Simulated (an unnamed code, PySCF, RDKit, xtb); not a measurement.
**Which structure has the formula CClO?**

Only the formula CClO is given (odd number of electrons). Aim: find the structure of lowest free energy at 298.15 K, then its properties.

The funnel: GFN2-xTB relaxations, single points with a density functional, relaxations at B3LYP-D3(BJ)/def2-SVP, harmonic vibrations, and a last energy at a higher level. All values are calculated.

### Step 1. Candidates

A program enumerates the bonding patterns with one Lewis structure each (two rings at most, one unusual centre or charged pair), with their diastereomers. O–O, O–halogen and N–halogen bonds and N–N–N chains are not drawn. That gives 1 candidate.

```csv
label,SMILES,spin
c011,O=[C]Cl,doublet
```

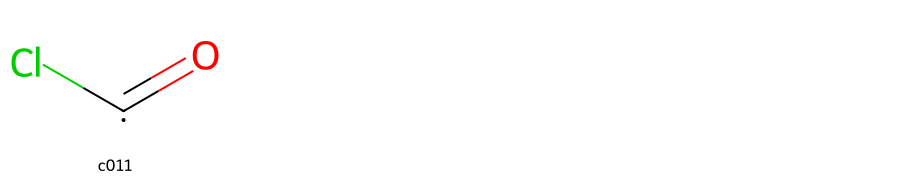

Structural formulas of the candidates.

Candidates are built by distance geometry, with a force field where one applies, in up to four conformers (letters a to d). 1 start with atoms placed at random is added, to find patterns that the rules miss.

### Step 2. Cheap relaxation of all starts

All 2 starts are relaxed the same way. One of them, c862 (atoms placed at random), in full:

Input file start.xyz:

```xyz
3
c862
C     -0.192450     0.093680    -0.320270
Cl    -0.189470     1.436600     0.979500
O     -0.631140     1.187120    -0.647310
```

Started as:

```console
xtb start.xyz --gfn 2 --opt --uhf 1
```

The log of the run, shortened:

```text
* xtb version 6.7.1
[...]
          :  # basis functions                  18          :
[...]
          :  # electrons                        17          :
[...]
          :  Hamiltonian                  GFN2-xTB          :
[...]
          :  net charge                          0          :
          :  unpaired electrons                  1          :
[...]
   *** convergence criteria satisfied after 21 iterations ***
[...]
   *** GEOMETRY OPTIMIZATION CONVERGED AFTER 33 ITERATIONS ***
[...]
   *** convergence criteria satisfied after 3 iterations ***
[...]
         ::                     SUMMARY                     ::
         :::::::::::::::::::::::::::::::::::::::::::::::::::::
         :: total energy             -10.604998187507 Eh    ::
         :: gradient norm              0.000701588709 Eh/a0 ::
         :: HOMO-LUMO gap              5.073346973485 eV    ::
         ::.................................................::
         :: SCC energy               -10.674243783528 Eh    ::
         :: -> isotropic ES           -0.001761830250 Eh    ::
         :: -> anisotropic ES         -0.000105400079 Eh    ::
         :: -> anisotropic XC          0.002286744107 Eh    ::
         :: -> dispersion             -0.000935407657 Eh    ::
         :: repulsion energy           0.069245596022 Eh    ::
         :: add. restraining           0.000000000000 Eh    ::
         :: total charge              -0.000000000000 e     ::
         :::::::::::::::::::::::::::::::::::::::::::::::::::::
[...]
         9        1.6551           -0.4684135             -12.7462 (HOMO)
        10                         -0.2819714              -7.6728 (LUMO)
[...]
     #   Z          covCN         q      C6AA      α(0)
     1   6          0.856     0.050    33.627     9.676
     2  17          0.000    -0.002    92.771    14.659
     3   8          0.856    -0.048    15.764     5.323
[...]
     #   Z sym  total        # sym  WBO       # sym  WBO       # sym  WBO
 ---------------------------------------------------------------------------
     1   6      2.612 --     3      2.611
     2  17      0.000
     3   8      2.612 --     1      2.611
 ---------------------------------------------------------------------------
[...]
molecular dipole:
                 x           y           z       tot (Debye)
 q only:        0.034      -0.102       0.008
   full:       -0.078       0.213      -0.040       0.585
molecular quadrupole (traceless):
[...]
          | TOTAL ENERGY              -10.604998187507 Eh   |
          | GRADIENT NORM               0.000701588709 Eh/α |
          | HOMO-LUMO GAP               5.073346973485 eV   |
           -------------------------------------------------
[...]
```

### Step 3. The minima found

2 of the 2 relaxations converged. 2 distinct structures remain:

```csv
label,start,SMILES after,spin,energy (kcal/mol),note
c011a,drawn,O=[C]Cl,doublet,0.0,
c862,random,[C][O].[Cl] ‡,doublet,37.2,fell apart
```

‡ marks the bonded skeleton alone, with all bonds drawn single: no Lewis structure was assigned that passes a check against the bond lengths.

GFN2-xTB has no spin polarisation, so it can't rank spin states and is rough for open shells.

### Step 4. Second filter: single points

A choice of the minima (the low ones first, few conformers of a pattern, up to a cap) and the lowest that fell apart get a single point at r2SCAN-D4/def2-SVP on the tight-binding geometry, and one at HF/STO-3G for comparison. The first, c011a:

Input file input.yaml:

```yaml
crystal:
  periodic: [false, false, false]
  atoms:
    - {symbol: C, position_ang: [-0.074365, 0.786740, 0.464723]}
    - {symbol: Cl, position_ang: [-0.877395, 0.130547, 1.799177]}
    - {symbol: O, position_ang: [0.157253, 0.319223, -0.589417]}
basis:
  gaussian: {orbitals: def2-SVP}
magnetization: {spin_polarized: true, initial_magnetization: 1}
scf: {lower_state_search: "off"}
hamiltonian: {xc: r2scan, dispersion: d4}
```

Started as:

```console
dft run input.yaml --threads 1 --pin off --max-ram 2610MiB --events-out events.jsonl --progress --plain --runs-dir runs
```

The log of the run, shortened:

```text
Warning: RAYON_NUM_THREADS=1 ignored (pool sized by the plan → 1); use --threads N
Functional definition: r2SCAN
  name "r2SCAN"
[...]
496 factors; their error is unknown
[...]
mean field -15596.22894999 eV, -573.1508424085 hartree, gradient 8.1e-6 eV, S^2 0.754615; 0 other end points of the search recorded, 0 dependent functions left out
reference -15596.22895390 eV, -573.1508425520 hartree; 16, 15 occupied and 30, 31 virtual orbitals, 496 factors
Total energy: -15596.23837326 eV, -573.1511887072 hartree
Checks for a lower state left out: stability, starts, cluster_reference, orbital_swaps, neighbouring_geometries, increment
```

Run time: 1.8 s. Hardware: 1 thread of Arm Neoverse V2, shared host.

Relative energies in kcal/mol, each column from its lowest structure that stays in one piece:

```csv
label,SMILES,spin,GFN2-xTB,HF/STO-3G,r2SCAN-D4/def2-SVP
c011a,O=[C]Cl,doublet,0.0,0.0,0.0
c862,[C][O].[Cl] ‡,doublet,37.2,-11.8,18.2
```

‡ marks the bonded skeleton alone, with all bonds drawn single: no Lewis structure was assigned that passes a check against the bond lengths.

### Step 5. Relaxing the best candidates

1 candidate is relaxed at B3LYP-D3(BJ)/def2-SVP (chosen among the lowest in one piece). The first, c011a:

Changes to input.yaml since step 4:

```diff
@@ -8,4 +8,5 @@
   gaussian: {orbitals: def2-SVP}
+relax: {f_tol: 0.003}
+total_charge: 0
 magnetization: {spin_polarized: true, initial_magnetization: 1}
-scf: {lower_state_search: "off"}
-hamiltonian: {xc: r2scan, dispersion: d4}
+hamiltonian: {xc: {name: B3LYP}, dispersion: d3bj}
```

Started as:

```console
dft run input.yaml --threads 1 --pin off --max-ram 2610MiB --events-out events.jsonl --progress --plain --runs-dir runs
```

The log of the run, shortened:

```text
Warning: RAYON_NUM_THREADS=1 ignored (pool sized by the plan → 1); use --threads N
[...]
Functional definition: B3LYP
  name "B3LYP"
[...]
476 factors; integrals over basis functions are off by at most 1.9e-4 eV
[...]
mean field -15598.88272311 eV, -573.2483667719 hartree, gradient 7.0e-5 eV, S^2 0.753436; 0 other end points of the search recorded, 0 dependent functions left out
[...]
reference -15598.88286147 eV, -573.2483718564 hartree; 16, 15 occupied and 30, 31 virtual orbitals, 476 factors
relax step   1: F+E_penalty+E_count = -15598.95917143 eV  Δ(F+E_penalty+E_count) = +0.000e0 eV  max|allowed force component| = 1.709e0 eV/Å  Δτ_max = 0.0000 Å  (31 SCF iters, accepted)
[...]
relax step   5: F+E_penalty+E_count = -15599.04753346 eV  Δ(F+E_penalty+E_count) = -1.289e-4 eV  max|allowed force component| = 3.132e-3 eV/Å  Δτ_max = 0.0032 Å  (30 SCF iters, accepted)
[...]
relax step   6: F+E_penalty+E_count = -15599.04753370 eV  Δ(F+E_penalty+E_count) = -2.423e-7 eV  max|allowed force component| = 1.292e-4 eV/Å  Δτ_max = 0.0001 Å  (23 SCF iters, accepted)
476 factors; integrals over basis functions are off by at most 1.7e-4 eV
[...]
mean field -15598.97184155 eV, -573.2516418140 hartree, gradient 1.4e-5 eV, S^2 0.754433; 1 other end points of the search recorded, 0 dependent functions left out
[...]
reference -15598.97198154 eV, -573.2516469588 hartree; 16, 15 occupied and 30, 31 virtual orbitals, 476 factors
Total energy: -15599.04767370 eV, -573.2544285940 hartree
Atom 0 at    -0.050908     0.804988     0.424805 Å, force     0.000038     0.000001    -0.000095 eV/Å
Atom 1 at    -0.909125     0.110178     1.857570 Å, force     0.000007    -0.000016    -0.000035 eV/Å
Atom 2 at     0.165526     0.321345    -0.607893 Å, force    -0.000046     0.000015     0.000129 eV/Å
Dipole moment:    -0.033434     0.022137     0.105955 e Å
```

Wall time 10 s (1 thread of Arm Neoverse V2, shared host).

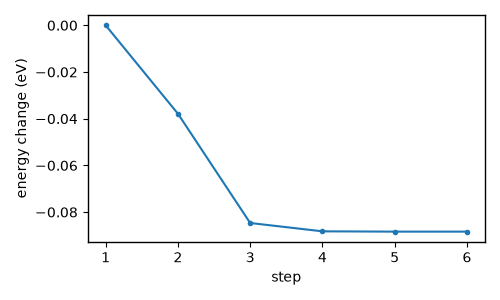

Energy along the run, all evaluated steps.

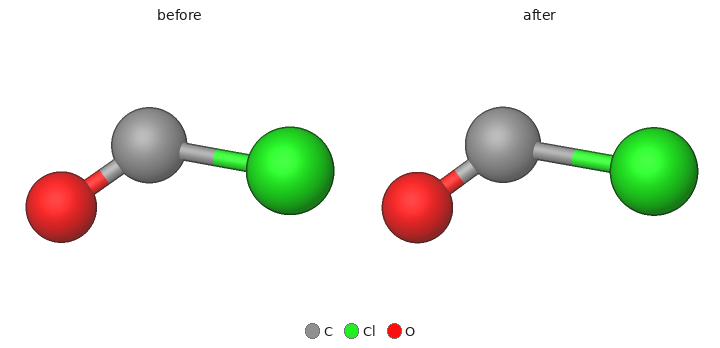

Before and after, at one scale.

After the run. Bond lengths: C1–Cl2 1.809 Å, C1–O3 1.161 Å. Angles: Cl2–C1–O3 129.3°.

### Step 6. Ranking at B3LYP-D3(BJ)/def2-SVP

```csv
label,spin,r2SCAN-D4/def2-SVP (kcal/mol),"B3LYP-D3(BJ)/def2-SVP, relaxed (kcal/mol)",time
c011a,doublet,0.0,0.0,10 s
```

### Step 7. Vibrations and thermal terms

The lowest few in one piece go on as finalists. Harmonic vibrations at B3LYP-D3(BJ)/def2-SVP test each finalist and give the zero-point energy and the thermal terms. The first, c011a:

Input file input.yaml:

```yaml
crystal:
  periodic: [false, false, false]
  atoms:
    - {symbol: C, position_ang: [-0.050908, 0.804988, 0.424805]}
    - {symbol: Cl, position_ang: [-0.909125, 0.110178, 1.857570]}
    - {symbol: O, position_ang: [0.165526, 0.321345, -0.607893]}
basis:
  gaussian:
    orbitals: def2-SVP
magnetization:
  spin_polarized: true
  initial_magnetization: 1
hamiltonian:
  xc: {name: B3LYP}
  dispersion: d3bj
scf:
  lower_state_search: off
phonons: {}
```

Started as:

```console
dft run input.yaml --threads 1 --pin off --max-ram 2610MiB --events-out events.jsonl --progress --plain --runs-dir runs
```

The log of the run, shortened:

```text
Warning: RAYON_NUM_THREADS=1 ignored (pool sized by the plan → 1); use --threads N
[... 2 set-up lines as earlier in the session ...]
[...]
476 factors; integrals over basis functions are off by at most 1.7e-4 eV
[...]
mean field -15598.97184204 eV, -573.2516418319 hartree, gradient 9.0e-6 eV, S^2 0.754433; 0 other end points of the search recorded, 0 dependent functions left out
[...]
reference -15598.97198189 eV, -573.2516469716 hartree; 16, 15 occupied and 30, 31 virtual orbitals, 476 factors
[...]
476 factors; integrals over basis functions are off by at most 1.7e-4 eV
mean field -15598.97176805 eV, -573.2516391129 hartree, gradient 2.5e-6 eV, S^2 0.754450; 0 other end points of the search recorded, 0 dependent functions left out
[...]
reference -15598.97190794 eV, -573.2516442539 hartree; 16, 15 occupied and 30, 31 virtual orbitals, 476 factors
[...]
476 factors; integrals over basis functions are off by at most 1.7e-4 eV
[...]
reference -15598.97184799 eV, -573.2516420509 hartree; 16, 15 occupied and 30, 31 virtual orbitals, 476 factors
[...]
476 factors; integrals over basis functions are off by at most 1.7e-4 eV
mean field -15598.97167978 eV, -573.2516358690 hartree, gradient 9.7e-7 eV, S^2 0.754424; 0 other end points of the search recorded, 0 dependent functions left out
[...]
reference -15598.97181962 eV, -573.2516410082 hartree; 16, 15 occupied and 30, 31 virtual orbitals, 476 factors
Total energy: -15599.04767405 eV, -573.2544286069 hartree
Atom 0 at    -0.050908     0.804988     0.424805 Å, force     0.000030    -0.000008    -0.000084 eV/Å
Atom 1 at    -0.909125     0.110178     1.857570 Å, force     0.000008    -0.000010    -0.000032 eV/Å
Atom 2 at     0.165526     0.321345    -0.607893 Å, force    -0.000039     0.000019     0.000115 eV/Å
Dipole moment:    -0.033434     0.022137     0.105955 e Å
Vibrations: 368.19 614.38 1975.29 cm⁻¹, zero-point energy 0.183364 eV
Checks for a lower state left out: stability, starts, cluster_reference, orbital_swaps, neighbouring_geometries, increment
```

It took 11 s on 1 thread of Arm Neoverse V2, shared host.

### Step 8. Thermal terms of the finalists

At 298.15 K and 1 atm, ideal gas, rigid rotor and harmonic oscillator:

```csv
label,SMILES,spin,point group,lowest mode (cm⁻¹),zero-point (kcal/mol),G − E (kcal/mol)
c011a,O=[C]Cl,doublet,Cs,368,4.2,-11.9
```

### Step 9. Energies at the top level

Each finalist gets a single point at CCSD(T)/def2-TZVPP.

c011a, CCSD(T)/def2-TZVPP:

Input file input.yaml:

```yaml
crystal:
  periodic: [false, false, false]
  atoms:
    - symbol: C
      position_ang: [-0.050908, 0.804988, 0.424805]
    - symbol: Cl
      position_ang: [-0.909125, 0.110178, 1.857570]
    - symbol: O
      position_ang: [0.165526, 0.321345, -0.607893]
basis:
  gaussian:
    orbitals: def2-TZVPP
magnetization:
  spin_polarized: true
  initial_magnetization: 1
scf:
  omitted_lower_state_checks: [cluster_reference]
correlation:
  method: ccsd_t
  frozen_orbitals: {Cl: 5, O: 1, C: 1}
```

Started as:

```console
dft run input.yaml --threads 1 --pin off --max-ram 2610MiB --events-out events.jsonl --progress --plain --runs-dir runs
```

The log of the run, shortened:

```text
Warning: RAYON_NUM_THREADS=1 ignored (pool sized by the plan → 1); use --threads N
Functional definition: HF
  name "HF"
[...]
658 factors; integrals over basis functions are off by at most 8.3e-4 eV
[...]
mean field -15571.43844126 eV, -572.2398080162 hartree, gradient 2.8e-6 eV, S^2 0.782456; 0 other end points of the search recorded, 0 dependent functions left out
7 core orbitals not correlated: weight in the atoms' cores, before any rotation towards them, 1.000 or more for the frozen orbitals, at most 0.000 for the correlated occupied ones
reference -15571.43844126 eV, -572.2398080162 hartree; 9, 8 occupied and 88, 89 virtual orbitals, 658 factors
second order -14.87965346 eV of doubles, -0.00000000 eV of singles
cycle   1  -14.75083240 eV  change    1.3e-1 eV  update   1.1e-1
[...]
cycle  12  -15.34064985 eV  change   -2.7e-6 eV  update   1.7e-5
perturbative correction -0.76021697 eV, -0.0279374585 hartree
Total energy: -15587.53930808 eV, -572.8315039583 hartree
Checks for a lower state left out: cluster_reference
```

Run time: 12 s. Hardware: 1 thread of Arm Neoverse V2, shared host; peak memory 0.56 GiB.

### Step 10. The ranking

Energies in kcal/mol from c011a; G adds the thermal terms to the CCSD(T)/def2-TZVPP energy. The columns left of the relaxed level are at the tight-binding geometries.

```csv
label,SMILES,spin,GFN2-xTB,HF/STO-3G,r2SCAN-D4/def2-SVP,B3LYP-D3(BJ)/def2-SVP,HF/def2-TZVPP,MP2/def2-TZVPP,CCSD(T)/def2-TZVPP,G,share at equilibrium,T1
c011a,O=[C]Cl,doublet,0.0,0.0,0.0,0.0,0.0,0.0,0.0,0.0,100.0 %,0.021
```

Lowest found: c011a, `O=[C]Cl`, a doublet of point group Cs. Bond lengths: C1–Cl2 1.809 Å, C1–O3 1.161 Å. Angles: Cl2–C1–O3 129.3°.

```xyz
3

C    -0.0509    0.8050    0.4248
Cl   -0.9091    0.1102    1.8576
O     0.1655    0.3213   -0.6079
```

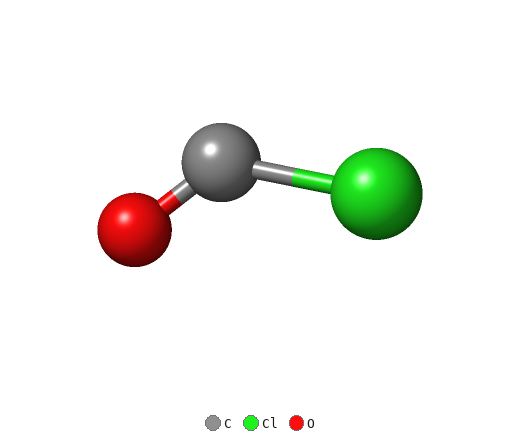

The lowest structure found, seen from a chosen angle (carbon grey, chlorine green, oxygen red).

### Step 11. Density, orbitals and dipole (PBE0/def2-TZVPD)

Input file input.yaml:

```yaml
crystal:
  periodic: [false, false, false]
  atoms:
    - {symbol: C, position_ang: [-0.050908, 0.804988, 0.424805]}
    - {symbol: Cl, position_ang: [-0.909125, 0.110178, 1.857570]}
    - {symbol: O, position_ang: [0.165526, 0.321345, -0.607893]}
basis:
  gaussian: {orbitals: def2-TZVPD}
output: {forces: true, orbitals: {seedname: orbitals}}
magnetization: {spin_polarized: true, initial_magnetization: 1}
hamiltonian: {xc: {name: PBE0}}
```

Started as:

```console
dft run input.yaml --threads 1 --pin off --max-ram 2610MiB --events-out events.jsonl --progress --plain --runs-dir runs
```

The log of the run, shortened:

```text
Warning: RAYON_NUM_THREADS=1 ignored (pool sized by the plan → 1); use --threads N
Functional definition: PBE0
  name "PBE0"
[...]
666 factors; their error is unknown
[...]
mean field -15599.09616766 eV, -573.2562107144 hartree, gradient 6.0e-5 eV, S^2 0.756851; 0 other end points of the search recorded, 0 dependent functions left out
[...]
reference -15599.09620845 eV, -573.2562122135 hartree; 16, 15 occupied and 107, 108 virtual orbitals, 666 factors
Total energy: -15599.09620845 eV, -573.2562122135 hartree
Atom 0 at    -0.050908     0.804988     0.424805 Å, force    -0.077327    -0.540274    -0.357638 eV/Å
Atom 1 at    -0.909125     0.110178     1.857570 Å, force     0.229486     0.188707    -0.380147 eV/Å
Atom 2 at     0.165526     0.321345    -0.607893 Å, force    -0.152158     0.351567     0.737785 eV/Å
Dipole moment:    -0.021148     0.047143     0.100790 e Å
```

Wall time 4.8 s (1 thread of Arm Neoverse V2, shared host).

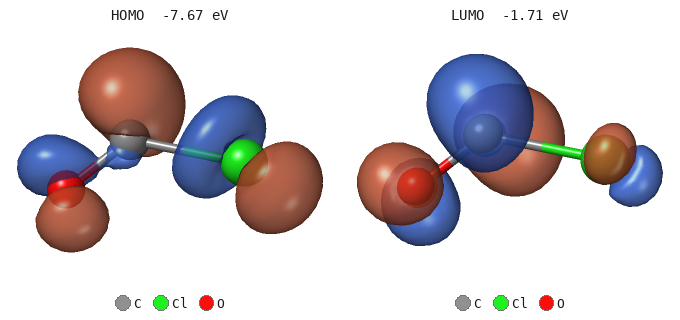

Frontier orbitals of this run (spin up), surfaces at ±0.2 Å^-3/2.

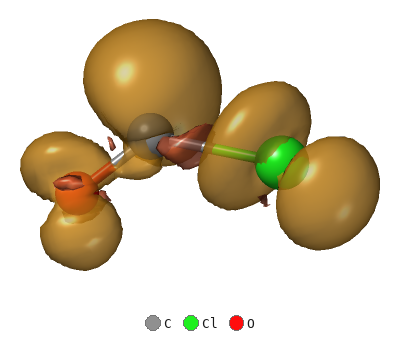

Spin density, surfaces at ±0.03 e/Å³.

### Step 12. Frequencies after a tight-binding relaxation (GFN2-xTB)

Input file start.xyz:

```xyz
3
c011a
C     -0.050908     0.804988     0.424805
Cl    -0.909125     0.110178     1.857570
O      0.165526     0.321345    -0.607893
```

Started as:

```console
xtb start.xyz --gfn 2 --ohess tight --uhf 1
```

The log of the run, shortened:

```text
* xtb version 6.7.1
[...]
          :  # basis functions                  18          :
[...]
          :  # electrons                        17          :
[...]
          :  Hamiltonian                  GFN2-xTB          :
[...]
          :  net charge                          0          :
          :  unpaired electrons                  1          :
[...]
   *** convergence criteria satisfied after 13 iterations ***
[...]
   *** GEOMETRY OPTIMIZATION CONVERGED AFTER 8 ITERATIONS ***
[...]
   *** convergence criteria satisfied after 3 iterations ***
[...]
         ::                     SUMMARY                     ::
         :::::::::::::::::::::::::::::::::::::::::::::::::::::
         :: total energy             -10.664330725320 Eh    ::
         :: gradient norm              0.000028878778 Eh/a0 ::
         :: HOMO-LUMO gap              1.884088551705 eV    ::
         ::.................................................::
         :: SCC energy               -10.719426189347 Eh    ::
         :: -> isotropic ES            0.012096918358 Eh    ::
         :: -> anisotropic ES          0.000761171604 Eh    ::
         :: -> anisotropic XC          0.000113437144 Eh    ::
         :: -> dispersion             -0.001106068596 Eh    ::
         :: repulsion energy           0.055095464026 Eh    ::
         :: add. restraining           0.000000000000 Eh    ::
         :: total charge               0.000000000000 e     ::
         :::::::::::::::::::::::::::::::::::::::::::::::::::::
[...]
         9        1.0000           -0.3601768              -9.8009 (HOMO)
        10                         -0.2909379              -7.9168 (LUMO)
[...]
     #   Z          covCN         q      C6AA      α(0)
     1   6          1.748     0.209    26.341     8.301
     2  17          0.905    -0.018    99.716    15.277
     3   8          0.868    -0.191    17.917     5.675
[...]
molecular dipole:
                 x           y           z       tot (Debye)
 q only:       -0.057       0.191       0.336
   full:       -0.198      -0.016       0.477       1.314
molecular quadrupole (traceless):
[...]
          | TOTAL ENERGY              -10.664330725328 Eh   |
          | TOTAL ENTHALPY            -10.653360449487 Eh   |
          | TOTAL FREE ENERGY         -10.682330049454 Eh   |
          | GRADIENT NORM               0.000028223831 Eh/α |
[...]
```

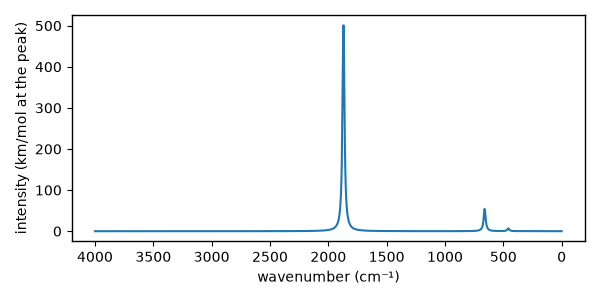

Harmonic infrared spectrum, unscaled, lines broadened by 10 cm⁻¹.

### Step 13. Electronic excitations (TD-PBE0/def2-SVPD)

Input file geometry.xyz:

```xyz
3

C     -0.050908     0.804988     0.424805
Cl    -0.909125     0.110178     1.857570
O      0.165526     0.321345    -0.607893
```

Input file job.py:

```python
from pyscf import gto, dft, tdscf

system = gto.M(
    atom='geometry.xyz',
    max_memory=1860,
    spin=1,
    verbose=3,
    basis='def2-svpd',
)

calc0 = dft.UKS(system, xc='pbe0')
calc0 = calc0.density_fit(auxbasis='def2-universal-jkfit')
calc0.max_cycle = 100
calc0.grids.level = 2
calc0.kernel()
if not calc0.converged:
    calc0 = calc0.newton().run(calc0.mo_coeff, calc0.mo_occ)

e_tot = calc0.e_tot
print('E(%s) = %.9f' % ('PBE0', e_tot))

td = calc0.TDA()
td.nstates = 5
td.kernel()
td.analyze()
roots = td.e * 27.211386
osc = td.oscillator_strength()
print('state   eV      nm      f')
for i, (w, f) in enumerate(zip(roots, osc), 1):
    print('%3d %9.4f %8.1f %9.5f' % (i, w, 1239.842 / w, f))
```

Started as:

```console
OMP_NUM_THREADS=1 python job.py
```

The log of the run:

```text
WARN: HOMO -0.202579227986551 >= LUMO -0.202579227986549

converged SCF energy = -572.975904884706  <S^2> = 0.75609446  2S+1 = 2.0060852
E(PBE0) = -572.975904885
Excitation energies (eV)
[3.47901901 4.12934378 4.33156849 5.91838931 6.30320749]

** Excitation energies and oscillator strengths **
state   eV      nm      f
  1    3.4790    356.4   0.00236
  2    4.1293    300.3   0.00193
  3    4.3316    286.2   0.00030
  4    5.9184    209.5   0.04034
  5    6.3032    196.7   0.01258
```

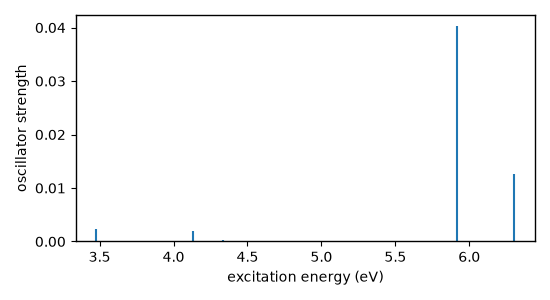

Vertical excitations as sticks.

The roots found:

```csv
excited state,energy (eV),strength
1,3.479,0.0024
2,4.129,0.0019
3,4.332,0.0003
4,5.918,0.0403
5,6.303,0.0126
```

(Part 1 of 2 ends here.)
